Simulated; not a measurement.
C$_{2}$H$_{2}$SSi

The calculation's input:

```
crystal:
  periodic: [false, false, false]
  atoms:
    - {symbol: C, position_ang: [0.008450, 0.177866, -0.060782]}
    - {symbol: Si, position_ang: [-0.185048, 1.775456, -0.873522]}
    - {symbol: C, position_ang: [0.553320, -0.619956, 0.825792]}
    - {symbol: S, position_ang: [-0.498892, -1.766911, 0.134790]}
    - {symbol: H, position_ang: [-1.257587, 1.328569, -1.849753]}
    - {symbol: H, position_ang: [1.288250, -0.637477, 1.619826]}
basis:
  gaussian: {orbitals: def2-TZVPP}
hamiltonian: {xc: pbe0, dispersion: d4}
output: {orbitals: {seedname: orbitals}}
```

Run with:

```sh
dft run in.yaml --threads 2 --pin off --events-out ev --progress --plain --max-ram 4352MiB
```

Geometry: PBE0-D4/def2-TZVP.

Computed with RKS PBE0-D4/def2-TZVPP.

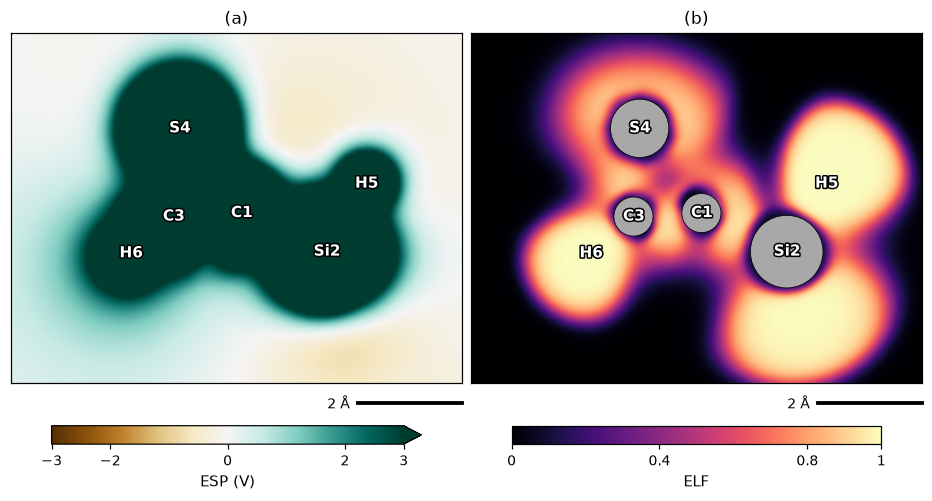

Figure 1. (a) molecular electrostatic potential; (b) electron localisation function on the molecular plane. Grey discs cover the atomic cores in the ELF map.

Interpret the plot.

The plane passes through C, Si, S and H nuclei.
C–C (1.31 Å): the ELF peaks at about 0.90 between the atoms; a multiple bond.
C–S (1.70 Å): the ELF peaks at about 0.85 between the atoms, as expected for a covalent bond.
C–Si (1.80 Å): the ELF peaks at about 0.95 between the atoms (a covalent bond).
C–H (1.08 Å): the ELF climbs to about 1 towards the hydrogen, as it does in any bond to H (an ordinary covalent bond to hydrogen).
Si–H (1.52 Å): the ELF climbs to about 1 towards the hydrogen.
The ELF also peaks beside Si2 and S4, away from the bonds: lone-pair regions.
In this plane, outside the dense part of the molecule, the potential is most negative (−0.7 V) near Si2.

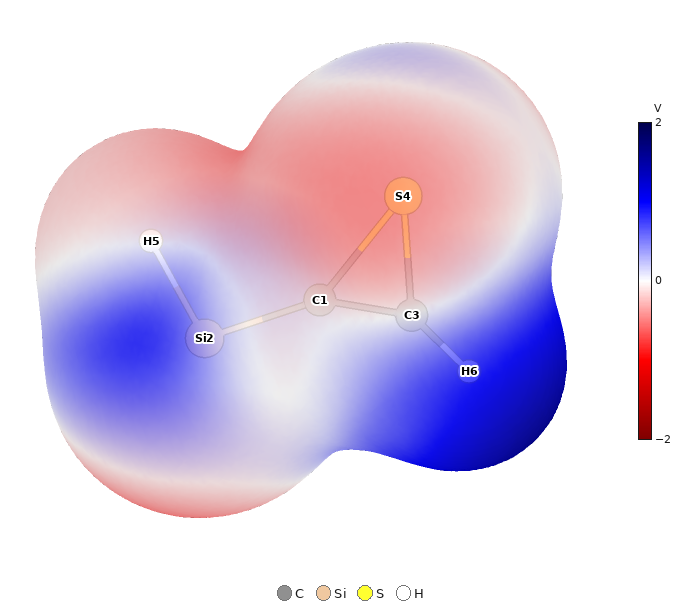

Figure 2. The electrostatic potential painted on the density surface at 0.001 e/bohr³, seen at a tilt; the colour scale runs from red (negative) to blue (positive).

Where is the surface potential most negative and most positive?

The most negative region (about −0.6 V) lies over Si2, the most positive (about +1.6 V) over H6.

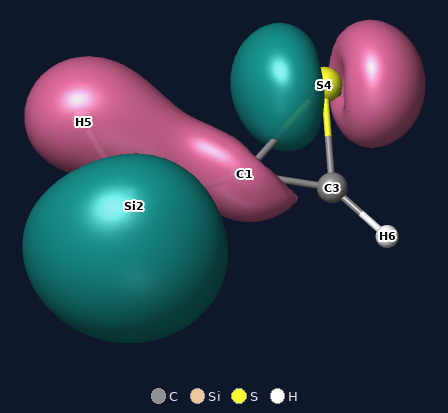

Figure 3. The HOMO−1 at ±0.1 Å⁻³ᐟ² (teal and pink are the two phases), seen at a tilt.

What is the character of this orbital?

Its weight (Hirshfeld) is mainly on Si2 (about 65 %), S4 (about 15 %) and H5 (about 10 %); it is symmetric in the molecular plane (an in-plane orbital: σ, lone-pair or in-plane π type). Its energy is −6.66 eV.

Timing: the PBE0-D4/def2-TZVPP run behind this (6 atoms in its input) took 2.2 s of wall time on 2 threads of Arm Neoverse V2. The host was shared with other jobs. The program was a development build.
